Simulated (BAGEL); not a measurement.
# UHF/6-31G(d) (density fitting with qzvpp-jkfit, spherical functions) run of GeNH3Cl (SMILES [NH2][GeH][Cl])

Aim: the energy change on altering one bond length of GeNH3Cl at UHF/6-31G* (density fitting with qzvpp-jkfit, spherical functions), from 2 runs. 

The calculation is run with BAGEL 1.2.2.

## (1) The molecule

GeNH3Cl: 6 atoms, total charge 0, spin state doublet. As SMILES, `[NH2][GeH][Cl]`. The coordinates come from a PBE0-D4/def2-TZVP relaxation. This is one conformer, not always the lowest.

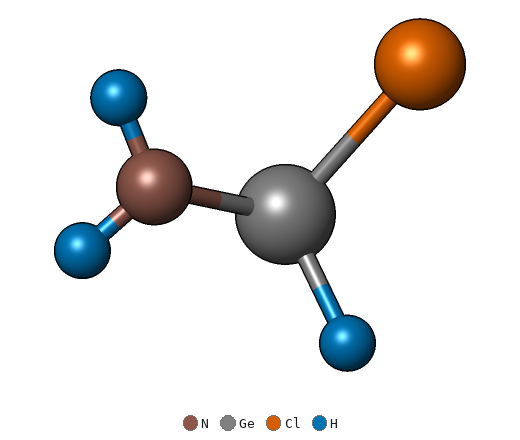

The structure, seen from a chosen angle (nitrogen brown, germanium grey, chlorine orange, hydrogen blue).

## (2) A single-point energy at UHF/6-31G(d) (density fitting with qzvpp-jkfit, spherical functions)

input.json reads:

```json
{ "bagel": [

{
  "title": "molecule",
  "basis": "6-31gs.json",
  "df_basis": "qzvpp-jkfit",
  "angstrom": true,
  "geometry": [
    { "atom": "N", "xyz": [      -0.446300,       0.317900,      -0.788300 ] },
    { "atom": "Ge", "xyz": [       0.075400,      -0.151000,       0.908100 ] },
    { "atom": "Cl", "xyz": [       1.243000,      -1.956900,       0.623300 ] },
    { "atom": "H", "xyz": [      -0.984500,       1.171200,      -0.861400 ] },
    { "atom": "H", "xyz": [      -0.888700,      -0.414300,      -1.327200 ] },
    { "atom": "H", "xyz": [       1.043200,       0.969100,       1.399300 ] }
  ]
},

{
  "title": "uhf",
  "nopen": 1
},

{
  "title": "print",
  "file": "orbitals.molden",
  "orbitals": true
}

]}
```

The basis set 6-31G* is read from a file made from the Basis Set Exchange's data (not shown).

On the command line:

```console
$ BAGEL_NUM_THREADS=1 BAGEL input.json > input.out
```

Standard output:

```text
* using 1 threads per process

  ===============================================================
  ===============================================================

  *** Geometry ***

  { "atom" : "N", "xyz" : [     -0.843385,      0.600744,     -1.489671 ] },
  { "atom" : "Ge", "xyz" : [      0.142485,     -0.285349,      1.716060 ] },
  { "atom" : "Cl", "xyz" : [      2.348930,     -3.698005,      1.177866 ] },
  { "atom" : "H", "xyz" : [     -1.860435,      2.213247,     -1.627810 ] },
  { "atom" : "H", "xyz" : [     -1.679400,     -0.782914,     -2.508045 ] },
  { "atom" : "H", "xyz" : [      1.971362,      1.831334,      2.644294 ] },

  Number of auxiliary basis functions:      525

  Since a DF basis is specified, we compute 2- and 3-index integrals:
    o Being stored without compression. Storage requirement is 0.021 GB

  Number of basis functions:       70
  Number of electrons      :       59

    * METHOD: MOLECULE                             0.49

  *** Open-shell HF ***

  === Nuclear Repulsion ===
   259.0768003271

      * DIIS with orbital gradients will be used.

  === UHF iteration (6-31gs.json) ===
      0      -2590.59409207          0.03820028           0.23
      1      -2590.70449039          0.02538002           0.22
      2      -2590.74296755          0.01683879           0.22
      3      -2590.76919067          0.00103726           0.22
      4      -2590.76983248          0.00046402           0.22
      5      -2590.76996587          0.00018915           0.22
      6      -2590.77000766          0.00007235           0.22
      7      -2590.77001513          0.00003441           0.22
      8      -2590.77001767          0.00001373           0.22
      9      -2590.77001850          0.00000725           0.22
     10      -2590.77001874          0.00000415           0.22
     11      -2590.77001878          0.00000154           0.22
     12      -2590.77001878          0.00000062           0.22
     13      -2590.77001879          0.00000035           0.22
     14      -2590.77001879          0.00000025           0.22
     15      -2590.77001879          0.00000016           0.22
     16      -2590.77001879          0.00000008           0.22
     17      -2590.77001879          0.00000004           0.22
     18      -2590.77001879          0.00000002           0.22
     19      -2590.77001879          0.00000001           0.22
     20      -2590.77001879          0.00000001           0.22
    * SCF iteration converged.

    * S^2 (UHF) is 0.7604

    * Permanent dipole moment:
           (    1.081999,    -0.833758,    -0.018535) a.u.

    * METHOD: UHF                                  5.04

    * METHOD: PRINT                                0.02

  ===============================================================
```

It took 5.7 s on 1 thread of Arm Neoverse N1, shared host; peak memory 0.11 GiB.

## (3) The distorted shape, same level

job.json reads:

```json
{ "bagel": [

{
  "title": "molecule",
  "basis": "6-31gs.json",
  "df_basis": "qzvpp-jkfit",
  "angstrom": "true",
  "geometry": [
    { "atom": "N", "xyz": [      -0.313572,       0.537573,      -0.626620 ] },
    { "atom": "Ge", "xyz": [       0.208128,       0.068673,       1.069780 ] },
    { "atom": "Cl", "xyz": [       1.375728,      -1.737227,       0.784980 ] },
    { "atom": "H", "xyz": [      -0.851772,       1.390873,      -0.699720 ] },
    { "atom": "H", "xyz": [      -0.888700,      -0.414300,      -1.327200 ] },
    { "atom": "H", "xyz": [       1.175928,       1.188773,       1.560980 ] }
  ]
},

{
  "title": "uhf",
  "nopen": 1
},

{
  "title": "print",
  "file": "orbitals.molden",
  "orbitals": "true"
}

]}
```

The basis set 6-31G* is read from a file made from the Basis Set Exchange's data (not shown).

On the command line:

```console
$ BAGEL_NUM_THREADS=1 BAGEL job.json > job.out
```

Standard output:

```text
* using 1 threads per process

  ===============================================================
  ===============================================================

  *** Geometry ***

  { "atom" : "N", "xyz" : [     -0.592565,      1.015866,     -1.184140 ] },
  { "atom" : "Ge", "xyz" : [      0.393305,      0.129773,      2.021591 ] },
  { "atom" : "Cl", "xyz" : [      2.599749,     -3.282883,      1.483397 ] },
  { "atom" : "H", "xyz" : [     -1.609616,      2.628369,     -1.322279 ] },
  { "atom" : "H", "xyz" : [     -1.679400,     -0.782914,     -2.508045 ] },
  { "atom" : "H", "xyz" : [      2.222182,      2.246455,      2.949825 ] },

  Number of auxiliary basis functions:      525

  Since a DF basis is specified, we compute 2- and 3-index integrals:
    o Being stored without compression. Storage requirement is 0.021 GB

  Number of basis functions:       70
  Number of electrons      :       59

    * METHOD: MOLECULE                             0.50

  *** Open-shell HF ***

  === Nuclear Repulsion ===
   257.5059541133

      * DIIS with orbital gradients will be used.

  === UHF iteration (6-31gs.json) ===
      0      -2590.54346046          0.03874402           0.23
      1      -2590.64242849          0.02763221           0.22
      2      -2590.68076743          0.02063348           0.23
      3      -2590.71918201          0.00113306           0.23
      4      -2590.71996097          0.00046174           0.23
      5      -2590.72011783          0.00018209           0.22
      6      -2590.72016602          0.00005801           0.23
      7      -2590.72017819          0.00001892           0.23
      8      -2590.72018221          0.00000983           0.22
      9      -2590.72018436          0.00000496           0.23
     10      -2590.72018549          0.00000279           0.23
     11      -2590.72018617          0.00000201           0.23
     12      -2590.72018657          0.00000175           0.23
     13      -2590.72018683          0.00000148           0.23
     14      -2590.72018713          0.00000108           0.23
     15      -2590.72018723          0.00000046           0.23
     16      -2590.72018723          0.00000026           0.22
     17      -2590.72018723          0.00000017           0.23
     18      -2590.72018723          0.00000011           0.24
     19      -2590.72018723          0.00000007           0.22
     20      -2590.72018723          0.00000005           0.22
     21      -2590.72018723          0.00000004           0.22
     22      -2590.72018723          0.00000003           0.22
     23      -2590.72018723          0.00000002           0.22
     24      -2590.72018723          0.00000001           0.22
    * SCF iteration converged.

    * S^2 (UHF) is 0.7629

    * Permanent dipole moment:
           (    1.101667,    -0.810013,     0.002295) a.u.

    * METHOD: UHF                                  6.01

    * METHOD: PRINT                                0.02

  ===============================================================
```

Run time: 6.9 s. Hardware: 1 thread of Arm Neoverse N1, shared host; peak memory 0.11 GiB.

## (4) What came out

At UHF/6-31G* (density fitting with qzvpp-jkfit, spherical functions):

```
                                                         quantity           value
                                        first shape: total energy  -2590.77002 Eh
                                       first shape: dipole moment          3.47 D
                                                first shape: ⟨S²⟩           0.760
                                    distorted shape: total energy  -2590.72019 Eh
                                   distorted shape: dipole moment          3.48 D
                                            distorted shape: ⟨S²⟩           0.763
energy change with the N1–H5 bond stretched from 1.011 to 1.314 Å        1.356 eV
```

What this shows: With the N1–H5 bond stretched from 1.011 to 1.314 Å the energy rises by 1.36 eV (131 kJ/mol). The first shape isn't relaxed at this level, so the change isn't measured from a minimum.
